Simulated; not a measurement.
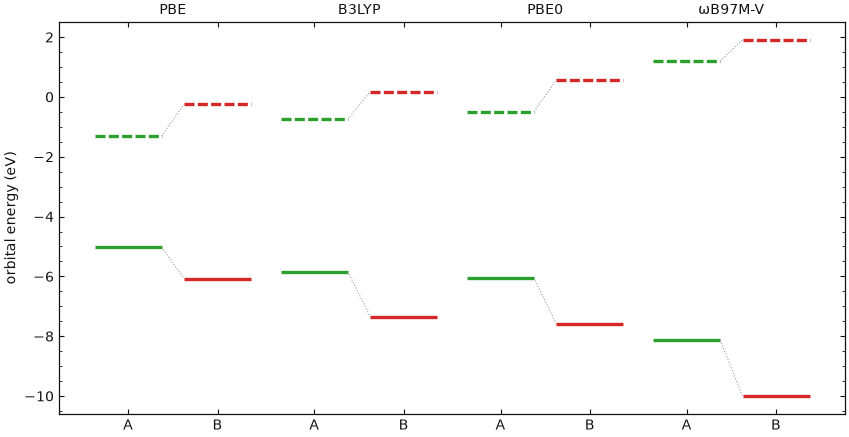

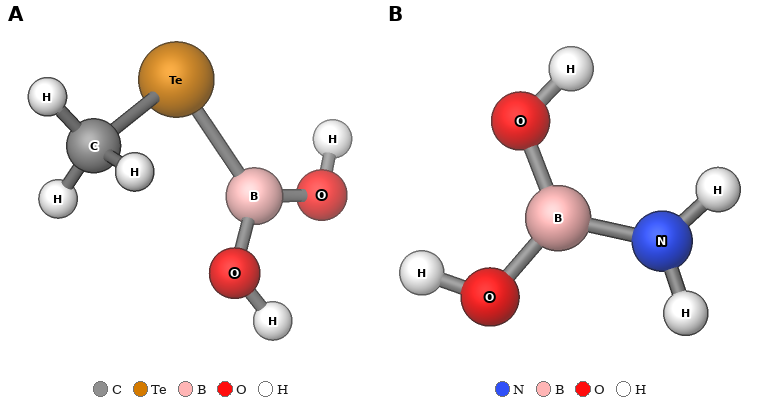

One change: A, CH₅BO₂Te (SMILES C[Te]B(O)O), becomes B, BNH₄O₂ (SMILES NB(O)O). CH₃Te (bound through Te) on B is replaced by NH₂. HOMO (solid) and LUMO (dashed) computed in def2-TZVPP at PBE0-D4/def2-TZVP geometries, both minima by their frequencies, gas phase. Empty levels above zero depend strongly on the basis.

Question: What does the change do to HOMO and LUMO?

Answer: PBE: the HOMO falls by 1.05 eV, the LUMO rises by 1.05 eV, and the separation goes from 3.72 to 5.82 eV. B3LYP: the HOMO falls by 1.50 eV, the LUMO rises by 0.93 eV, and the separation goes from 5.10 to 7.52 eV. PBE0: the HOMO falls by 1.54 eV, the LUMO rises by 1.07 eV, and the separation goes from 5.56 to 8.17 eV. ωB97M-V: the HOMO falls by 1.88 eV, the LUMO rises by 0.72 eV, and the separation goes from 9.32 to 11.92 eV.

Question: Do the functionals agree on the effect?

Answer: They agree on the direction for both levels; the HOMO shift lies between −1.88 and −1.05 eV and the LUMO shift between 0.72 and 1.07 eV, while the separations themselves differ by up to 6.1 eV between functionals.

Note: core potentials past krypton; spin-orbit coupling is left out, and with Te it can shift these values; one conformer of each flexible molecule.
